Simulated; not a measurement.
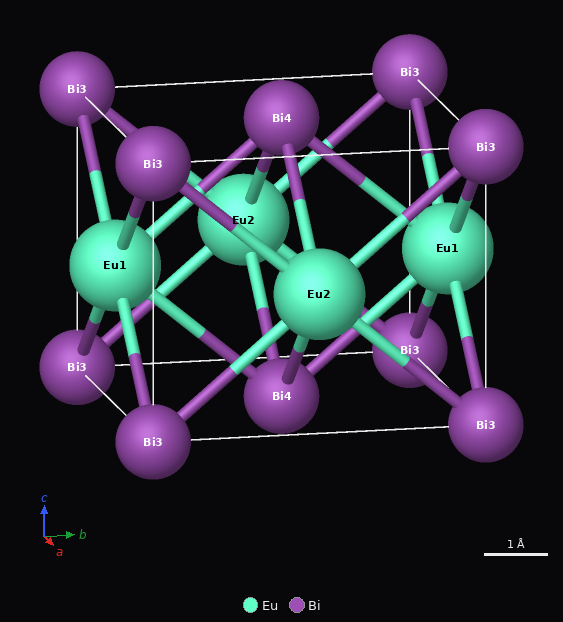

Figure 1. The input geometry (ball-and-stick view of the cell of the calculation, seen slightly off an axis; atoms are numbered from 1 in the order of the input). An atom can appear more than once, as a periodic image.

Run report: EuBi, single-point calculation (part 1 of 2)

The run: single-point calculation of EuBi (4 atoms in the cell). Method and program: DFT PBE+U, scalar-relativistic, plane waves, PAW, Ueff = 6 eV on Eu f.

The structure was built on a prototype by a generator; it need not be a known phase. The run did not end well. It belongs to a series of runs on one base structure; here: from atoms, wider search. Figures and captions count atoms from 1; the log counts them from 0 in places.

### Input file
```yaml
crystal:
  lattice:
    - [5.4601348901, 0.0, 0.0]
    - [0.0, 5.4601348901, 0.0]
    - [0.0, 0.0, 4.5694270356]
  atoms:
    - { symbol: Eu, position: [0.5, 0.0, 0.4999498046], spin: 7.7 }
    - { symbol: Eu, position: [0.0, 0.5, 0.5000501954], spin: 7.7 }
    - { symbol: Bi, position: [0.0, 0.0, 0.0] }
    - { symbol: Bi, position: [0.5, 0.5, 0.0] }
basis:
  ecutwfc: 420
  ecutrho_ratio: 4
kpoints:
  mp_grid: { grid: [4, 4, 4] }
hamiltonian:
  xc: pbe
  hubbard: { sites: [{ species: Eu, l: f, u_eff: 6.0 }] }
scf:
  occupations: { method: gaussian, width: 0.05 }
  lower_state_search: standard
output:
  forces: true
  stress: true
  eigenvalues: true
  populations: true
  hubbard: { sites: [{ species: Eu, l: f }] }
magnetization:
  spin_polarized: true
```

Hardware: 2 threads of Arm Neoverse V2, 24 GiB of memory available, shared host.

Command:
```bash
dft run input.yaml --threads 2 --pin off --max-ram 2662MiB --backend cpu --events-out ev --progress --plain --runs-dir out
```

### The program's output
```
Eu: projections on atomic orbitals take those of the free atom [Kr 4d10] 4f7 5s2 5p6 5d0 6s2, of charge +0.00 (hamiltonian.pseudopotentials.projection_atoms); the dataset's partial waves leave at most 1.0e-3 of an orbital's norm unspanned inside its sphere
Bi: projections on atomic orbitals take those of the free atom [Xe 4f14] 5d10 6s2 6p3, of charge +0.00 (hamiltonian.pseudopotentials.projection_atoms); the dataset's partial waves leave at most 4.7e-5 of an orbital's norm unspanned inside its sphere
Engine: dft, aarch64-unknown-linux-gnu
Pseudopotentials: kind: paw
Pseudopotential: Eu, paw, valence charge 17, recommended cutoff 420 eV (normal), Eu.paw
Pseudopotential: Bi, paw, valence charge 15, recommended cutoff 420 eV (normal), Bi.paw
Functional definition: PBE
  parameter kappa = 0.804
  parameter beta = 0.06672455060314922
  exchange = pbe_x(kappa = kappa, mu = beta*pi^2/3)
  correlation = pbe_c(beta = beta)
Crystal: 4 atoms, lattice volume = 136.229 Å³
Basis set: ecut = 420 eV, 2635 PW (Γ), exchange–correlation on 80×80×64 points (8 copies of the dense FFT grid, shifted against one another)
Bands: 48, of which v1, the nominal top of the filled ones, is band 32 counted from 1 (31 counted from 0)
Symmetry: 16 space group operations
Space group: P4/nmm (ITA 129), of the structure as read, at distance tolerance 5.1e-5 Å
Magnetic group: BNS 129.411 (UNI 1071), of the structure as read, at distance tolerance 5.1e-5 Å
k-points: 18 of 64
Non-local potential: Eu, projectors of the file, l = 0: 3, l = 1: 2, l = 2: 2, l = 3: 3
Non-local potential: Bi, projectors of the file, l = 0: 2, l = 1: 2, l = 2: 2, l = 3: 2
PAW form: soft (Blöchl's): semilocal exchange-correlation on the pseudo side does not see the compensation charge
PAW one-centre angular grid: Eu, 590 points (default); XC on 64 Gauss nodes
PAW one-centre angular grid: Bi, 590 points (default); XC on 64 Gauss nodes
Initial density: superposition of atomic densities (chi_scale 0.1, normalization cell)
Initial wavefunctions: pseudopotential atomic-orbital guess
Functional: x = pbe(κ = 0.804, μ = 0.2195149727645171), c = pbe(β = 0.06672455060314922)
SCF iter   1: F=—  HF=-42324.486358 eV  |F-HF|=—  |Δ(HF+E_count)|=         —  Δρ=1.71e-2 (↑1.30e-2 ↓1.71e-2)  dr2=9.65e-1  dr2_m=1.46e-1  M=12.869 μB ∫|m|=13.024 μB  β_m=0.30  ethr=3.10e-3  ⟨swp⟩=6.1  Hψ=6641  notcnv=0  defer=71
preconditioner: auto → Kerker (q_TF=auto, 2.406 Å⁻¹)  [metal: Δε(μ)=0.028 eV  Ē_g=16.846 eV  σ=0.050 eV  W_gap=0.30  n_scr=30 (ndim 8)  ℏωp=24.6 eV  f_vac=0.000  D(μ)=3.20/eV (n_scr^D=18)]
spin=Collinear: Kerker preconditioning applied to the charge; magnetization (m = ρ↑ − ρ↓) channel mixes plain (no charge-response kernel on spin).
SCF iter   2: F=—  HF=-42324.558314 eV  |F-HF|=—  |Δ(HF+E_count)|=   7.20e-2  Δρ=1.27e-2 (↑1.00e-2 ↓1.27e-2)  dr2=6.03e-1  dr2_m=7.26e-2  M=12.963 μB ∫|m|=13.118 μB  β_m=0.63  ethr=1.51e-3  ⟨swp⟩=2.3  Hψ=2482  notcnv=0
SCF iter   3: F=—  HF=-42324.513427 eV  |F-HF|=—  |Δ(HF+E_count)|=   4.49e-2  Δρ=3.79e-3 (↑3.79e-3 ↓1.85e-3)  dr2=2.92e-2  dr2_m=5.44e-3  M=13.343 μB ∫|m|=13.517 μB  β_m=0.74  ethr=9.42e-4  ⟨swp⟩=3.7  Hψ=4201  notcnv=0
SCF iter   4: F=—  HF=-42324.906528 eV  |F-HF|=—  |Δ(HF+E_count)|=   3.93e-1  Δρ=1.17e-2 (↑1.17e-2 ↓1.55e-3)  dr2=1.80e-1  dr2_m=4.35e-2  M=13.671 μB ∫|m|=13.825 μB  β_m=0.74  ethr=4.56e-5  ⟨swp⟩=3.1  Hψ=4075  notcnv=0  defer=1
SCF iter   5: F=—  HF=-42324.961078 eV  |F-HF|=—  |Δ(HF+E_count)|=   5.45e-2  Δρ=9.14e-3 (↑9.14e-3 ↓1.39e-3)  dr2=1.04e-1  dr2_m=2.85e-2  M=13.674 μB ∫|m|=13.820 μB  β_m=0.66  ethr=4.56e-5  ⟨swp⟩=2.6  Hψ=3537  notcnv=0
SCF iter   6: F=—  HF=-42325.318364 eV  |F-HF|=—  |Δ(HF+E_count)|=   3.57e-1  Δρ=3.26e-3 (↑3.26e-3 ↓8.24e-4)  dr2=1.15e-2  dr2_m=3.92e-3  M=13.682 μB ∫|m|=13.819 μB  β_m=0.82  ethr=4.56e-5  ⟨swp⟩=3.9  Hψ=4561  notcnv=0
SCF iter   7: F=—  HF=-42325.495107 eV  |F-HF|=—  |Δ(HF+E_count)|=   1.77e-1  Δρ=2.34e-3 (↑2.34e-3 ↓3.47e-4)  dr2=7.08e-3  dr2_m=1.61e-3  M=13.686 μB ∫|m|=13.838 μB  β_m=0.91  ethr=1.80e-5  ⟨swp⟩=2.7  Hψ=3977  notcnv=0  defer=1
SCF iter   8: F=—  HF=-42325.668744 eV  |F-HF|=—  |Δ(HF+E_count)|=   1.74e-1  Δρ=2.67e-3 (↑2.67e-3 ↓2.72e-4)  dr2=9.26e-3  dr2_m=2.29e-3  M=13.689 μB ∫|m|=13.853 μB  β_m=0.95  ethr=1.11e-5  ⟨swp⟩=2.6  Hψ=3716  notcnv=0
SCF iter   9: F=—  HF=-42325.912492 eV  |F-HF|=—  |Δ(HF+E_count)|=   2.44e-1  Δρ=2.15e-3 (↑2.15e-3 ↓1.99e-4)  dr2=6.25e-3  dr2_m=1.46e-3  M=13.699 μB ∫|m|=13.862 μB  β_m=0.98  ethr=1.11e-5  ⟨swp⟩=3.8  Hψ=4370  notcnv=0
SCF iter  10: F=—  HF=-42325.943175 eV  |F-HF|=—  |Δ(HF+E_count)|=   3.07e-2  Δρ=2.01e-3 (↑2.01e-3 ↓1.14e-4)  dr2=4.61e-3  dr2_m=1.26e-3  M=13.689 μB ∫|m|=13.839 μB  β_m=0.78  ethr=9.76e-6  ⟨swp⟩=3.2  Hψ=3942  notcnv=0  defer=1
SCF iter  11: F=—  HF=-42326.485124 eV  |F-HF|=—  |Δ(HF+E_count)|=   5.42e-1  Δρ=9.87e-3 (↑9.87e-3 ↓6.48e-4)  dr2=1.29e-1  dr2_m=3.06e-2  M=13.840 μB ∫|m|=13.991 μB  β_m=0.51  ethr=7.21e-6  ⟨swp⟩=2.6  Hψ=3653  notcnv=0  recentre
SCF iter  12: F=—  HF=-42325.859453 eV  |F-HF|=—  |Δ(HF+E_count)|=   6.26e-1  Δρ=5.78e-4 (↑5.78e-4 ↓7.09e-5)  dr2=3.52e-4  dr2_m=1.10e-4  M=13.690 μB ∫|m|=13.844 μB  β_m=0.75  ethr=7.21e-6  ⟨swp⟩=2.4  Hψ=2777  notcnv=0
SCF iter  13: F=—  HF=-42325.813462 eV  |F-HF|=—  |Δ(HF+E_count)|=   4.60e-2  Δρ=1.51e-3 (↑1.51e-3 ↓7.21e-5)  dr2=2.91e-3  dr2_m=7.09e-4  M=13.693 μB ∫|m|=13.855 μB  β_m=0.75  ethr=5.50e-7  ⟨swp⟩=3.2  Hψ=4574  notcnv=0
SCF iter  14: F=—  HF=-42326.336794 eV  |F-HF|=—  |Δ(HF+E_count)|=         —  Δρ=5.46e-2 (↑5.46e-2 ↓2.47e-3)  dr2=3.86e0  dr2_m=9.35e-1  M=14.279 μB ∫|m|=14.546 μB  β_m=0.75  ethr=5.50e-7  ⟨swp⟩=2.8  Hψ=3726  notcnv=0
Mixer restart at iter 14: flushing history
SCF iter  15: F=—  HF=-42328.924856 eV  |F-HF|=—  |Δ(HF+E_count)|=    2.59e0  Δρ=7.05e-3 (↑7.05e-3 ↓4.12e-3)  dr2=1.76e-1  dr2_m=5.79e-3  M=14.172 μB ∫|m|=14.454 μB  β_m=0.70  ethr=5.50e-7  ⟨swp⟩=9.6  Hψ=11365  notcnv=0  defer=1
SCF iter  16: F=—  HF=-42328.683584 eV  |F-HF|=—  |Δ(HF+E_count)|=   2.41e-1  Δρ=1.32e-2 (↑1.32e-2 ↓2.71e-3)  dr2=3.92e-1  dr2_m=4.08e-2  M=14.164 μB ∫|m|=14.455 μB  β_m=0.75  ethr=5.50e-7  ⟨swp⟩=7.6  Hψ=7515  notcnv=0  defer=1
SCF iter  17: F=—  HF=-42328.692379 eV  |F-HF|=—  |Δ(HF+E_count)|=   8.80e-3  Δρ=3.48e-3 (↑3.48e-3 ↓1.35e-3)  dr2=4.37e-2  dr2_m=2.71e-3  M=14.157 μB ∫|m|=14.404 μB  β_m=0.88  ethr=5.50e-7  ⟨swp⟩=7.0  Hψ=7855  notcnv=0  defer=12
SCF iter  18: F=—  HF=-42328.705308 eV  |F-HF|=—  |Δ(HF+E_count)|=   1.29e-2  Δρ=1.87e-3 (↑1.87e-3 ↓6.30e-4)  dr2=9.35e-3  dr2_m=7.57e-4  M=14.157 μB ∫|m|=14.381 μB  β_m=0.87  ethr=5.50e-7  ⟨swp⟩=4.4  Hψ=5041  notcnv=0  defer=4
SCF iter  19: F=—  HF=-42328.705162 eV  |F-HF|=—  |Δ(HF+E_count)|=   1.46e-4  Δρ=5.86e-4 (↑5.86e-4 ↓1.70e-4)  dr2=8.16e-4  dr2_m=7.90e-5  M=14.156 μB ∫|m|=14.366 μB  β_m=0.94  ethr=5.50e-7  ⟨swp⟩=4.1  Hψ=4508  notcnv=0  defer=4
SCF iter  20: F=—  HF=-42328.705517 eV  |F-HF|=—  |Δ(HF+E_count)|=   3.55e-4  Δρ=2.80e-4 (↑2.80e-4 ↓6.43e-5)  dr2=1.69e-4  dr2_m=2.43e-5  M=14.156 μB ∫|m|=14.360 μB  β_m=0.94  ethr=5.50e-7  ⟨swp⟩=2.8  Hψ=3676  notcnv=0  defer=4
Initial density: handed on by an earlier stage of this run
iter 1 solved again at ethr=3.01e-7 eV; its pass at ethr=1.56e-6 eV (dr2=1.93e-4 eV) is discarded
SCF iter   1: F=—  HF=-42328.705522 eV  |F-HF|=—  |Δ(HF+E_count)|=         —  Δρ=3.12e-4 (↑3.12e-4 ↓6.45e-5)  dr2=1.94e-4  dr2_m=3.04e-5  M=14.156 μB ∫|m|=14.360 μB  ethr=3.01e-7  ⟨swp⟩=2.9  Hψ=13647  notcnv=0
iteration 1: the SCF starts in the orbital order of the open f shells that the search before it chose, by its bands or by converging an SCF in each of two, with that order's moments; the next order that was found lies 3582 meV higher
preconditioner: auto → Kerker (q_TF=auto, 2.406 Å⁻¹)  [metal: Δε(μ)=0.008 eV  Ē_g=17.552 eV  σ=0.050 eV  W_gap=0.09  n_scr=30 (ndim 8)  ℏωp=24.6 eV  f_vac=0.000  D(μ)=2.76/eV (n_scr^D=18)]
spin=Collinear: Kerker preconditioning applied to the charge; magnetization (m = ρ↑ − ρ↓) channel mixes plain (no charge-response kernel on spin).
SCF iter   2: F=—  HF=-42328.705792 eV  |F-HF|=—  |Δ(HF+E_count)|=   2.71e-4  Δρ=5.07e-4 (↑5.07e-4 ↓1.30e-4)  dr2=8.08e-4  dr2_m=5.45e-5  M=14.156 μB ∫|m|=14.368 μB  β_m=0.30  ethr=3.01e-7  ⟨swp⟩=3.0  Hψ=3597  notcnv=0
SCF iter   3: F=—  HF=-42328.705585 eV  |F-HF|=—  |Δ(HF+E_count)|=   2.07e-4  Δρ=1.78e-4 (↑1.78e-4 ↓9.10e-5)  dr2=2.72e-4  dr2_m=3.18e-6  M=14.156 μB ∫|m|=14.367 μB  β_m=0.36  ethr=3.01e-7  ⟨swp⟩=2.2  Hψ=3295  notcnv=0
SCF iter   4: F=—  HF=-42328.705533 eV  |F-HF|=—  |Δ(HF+E_count)|=   5.22e-5  Δρ=7.09e-5 (↑7.09e-5 ↓6.03e-5)  dr2=9.24e-5  dr2_m=5.44e-7  M=14.156 μB ∫|m|=14.366 μB  β_m=0.68  ethr=3.01e-7  ⟨swp⟩=1.5  Hψ=2010  notcnv=0
SCF iter   5: F=—  HF=-42328.705503 eV  |F-HF|=—  |Δ(HF+E_count)|=   2.98e-5  Δρ=1.82e-5 (↑1.80e-5 ↓1.82e-5)  dr2=2.52e-6  dr2_m=1.03e-7  M=14.156 μB ∫|m|=14.365 μB  β_m=0.84  ethr=1.44e-7  ⟨swp⟩=2.1  Hψ=2160  notcnv=0
SCF iter   6: F=—  HF=-42328.705503 eV  |F-HF|=—  |Δ(HF+E_count)|=   2.22e-7  Δρ=5.35e-6 (↑5.35e-6 ↓4.99e-6)  dr2=1.50e-7  dr2_m=1.56e-8  M=14.156 μB ∫|m|=14.364 μB  β_m=0.92  ethr=3.94e-9  ⟨swp⟩=2.4  Hψ=2522  notcnv=0
SCF iter   7: F=-42328.705504 eV  HF=-42328.705504 eV  |F-HF|=2.95e-9  |Δ(HF+E_count)|=   9.20e-8  Δρ=2.98e-6 (↑2.98e-6 ↓1.91e-6)  dr2=3.50e-8  dr2_m=2.86e-9  M=14.156 μB ∫|m|=14.364 μB  ethr=1.56e-10  ⟨swp⟩=8.5  Hψ=8154  notcnv=0
SCF 1 converged in 7 iterations: F = -42328.705504 eV  dr2 = 3.50e-8
  greatest PAW one-centre occupation: 1.000 electrons in one spin orbital (limit 2), on the Eu atom at site 1 (counted from 0), in its partial waves of l = 0
Symmetry: 8 space group operations
k-points: 18 of 64 (time reversal used)
Starting moments: Σ|m| = 14 μB on 2 of 4 sites
```

The PBE+U single point behind this (4 atoms in its input) was stopped at its time limit after 2.4 min of wall time on 2 threads of Arm Neoverse V2. The machine was shared, and the program was a development build.
